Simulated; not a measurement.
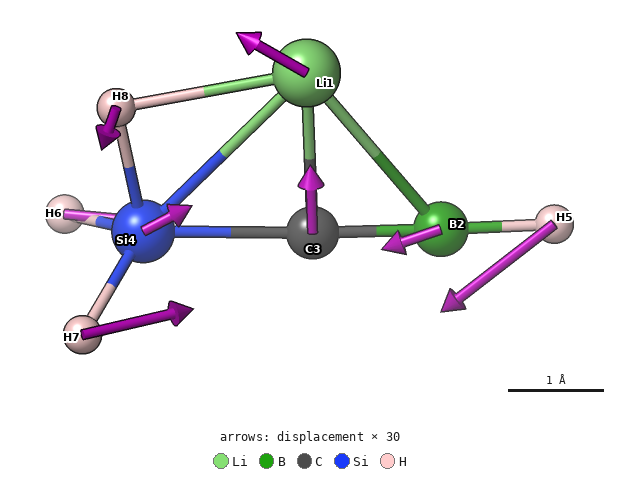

This is a relaxation of CH4BLiSi. The starting structure is drawn; purple arrows show the displacements, magnified 30 times. The two geometries are superimposed by the best rigid fit.

The picture is a ball-and-stick view, seen at a tilt.



Theory: RKS PBE0-D4/def2-TZVP. (force threshold 0.005 eV/Å; at most 200 steps)

**Atoms of which element are displaced furthest, and by how much?**

Hydrogen: up to 0.052 Å, against 0.030 Å for lithium.

**Describe the change and its energy.**

The energy falls by 0.033 eV in 6 geometry steps. Largest force component: 0.62 eV/Å at the start, 0.0045 eV/Å at the end. H5 moves most after the best rigid fit: 0.052 Å. By element the largest moves are H 0.052 Å, Li 0.030 Å, C 0.026 Å, B 0.023 Å, Si 0.020 Å. Some distances before and after: Li1–Si4 2.547 → 2.523 Å, Si4–H8 1.566 → 1.545 Å, Li1–B2 2.454 → 2.475 Å, B2–C3 1.355 → 1.335 Å. Among the angles between lasting bonds that change: Li1–C3–B2 92.9° → 95.0°. Cost: 21 s on 2 threads of Arm Neoverse V1, with other jobs on the host.
